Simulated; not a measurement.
# Ag/GaN/RuAl, plane by plane

A film of GaN between Ag and RuAl, with empty space beyond the electrodes. The atoms were relaxed with PBE.

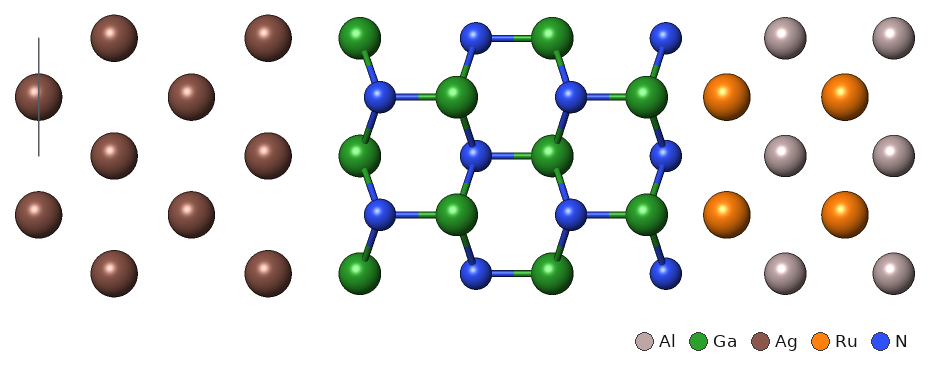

GaN has the rock-salt structure here. Left to right the picture shows four planes of Ag, four planes that hold Ga and N, and four planes of RuAl. From its first to its last plane the GaN film measures 7.34 Å. Next to it the electrodes' nearest planes stand 2.61 Å away on the left and 1.81 Å on the right. The film's planes are no longer flat: the atoms of one plane differ in height by up to 0.52 Å. To share one net in the plane, the materials are stretched (+) or compressed (−) along the interface: Ag by +2.9 % and RuAl by +0.6 %.

| plane | atoms | distance to the next (Å) |
| --- | --- | --- |
| 1 | 1 Ag | 1.94 |
| 2 | 1 Ag | 1.98 |
| 3 | 1 Ag | 1.97 |
| 4 | 1 Ag | 2.61 |
| 5 | 1 N and 1 Ga | 2.47 |
| 6 | 1 N and 1 Ga | 2.45 |
| 7 | 1 N and 1 Ga | 2.43 |
| 8 | 1 N and 1 Ga | 1.81 |
| 9 | 1 Ru | 1.50 |
| 10 | 1 Al | 1.53 |
| 11 | 1 Ru | 1.25 |
| 12 | 1 Al |  |

Measured cost: 4.3 min on 4 threads of Arm Neoverse V1, shared host (relaxation of atoms, PBE, AlGa2Ag2RuN2, 16 atoms, k-mesh 8×8×1, cutoff 420 eV).
